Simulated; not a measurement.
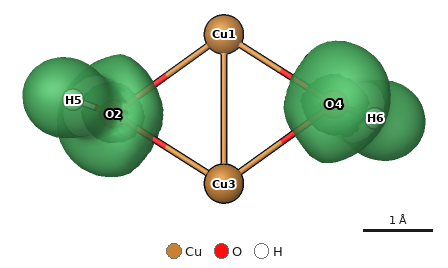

The picture shows: Cu2H2O2. Isosurface of the ELF at 0.75 (green), seen at a tilt. Core shells and regions of very low density are left out.

Geometry: PBE-D4/def2-SVP.

Method: RKS PBE0-D4/def2-TZVP.

Input

```
crystal:
  periodic: [false, false, false]
  atoms:
    - {symbol: Cu, position_ang: [0.879372, -0.143295, 0.695393]}
    - {symbol: O, position_ang: [-0.148784, 1.544429, 0.506024]}
    - {symbol: Cu, position_ang: [-0.880547, 0.142406, -0.693998]}
    - {symbol: O, position_ang: [0.149296, -1.544407, -0.506690]}
    - {symbol: H, position_ang: [-0.724283, 1.729467, 1.273196]}
    - {symbol: H, position_ang: [0.724955, -1.728610, -1.273924]}
basis:
  gaussian: {orbitals: def2-TZVP, initial_orbitals: start.molden}
hamiltonian: {xc: pbe0, dispersion: d4}
scf: {omitted_lower_state_checks: [starts]}
output: {orbitals: {seedname: orbitals}}
```

Launched as:

```sh
dft run in.yaml --threads 2 --pin off --events-out ev --progress --plain --max-ram 4352MiB
```

**Identify the bonds, lone pairs and shells in this picture.**

The surface consists of two joined regions spread over several atoms (H, O), in which their bonds and any lone pairs are merged.

Values along some short contacts:
Cu–O (1.99 Å): the ELF peaks at about 0.85 in the valence shell of O, 0.6 Å from its nucleus, and is about 0.15 at the midpoint. Cu–Cu (2.26 Å): the ELF is about 0.10 at the midpoint.

Timing: a run of the PBE0-D4/def2-TZVP single point behind this (6 atoms in its input) needed 4.5 s of wall time on 2 threads of Arm Neoverse V2. The host was shared with other jobs. The program was a development build.
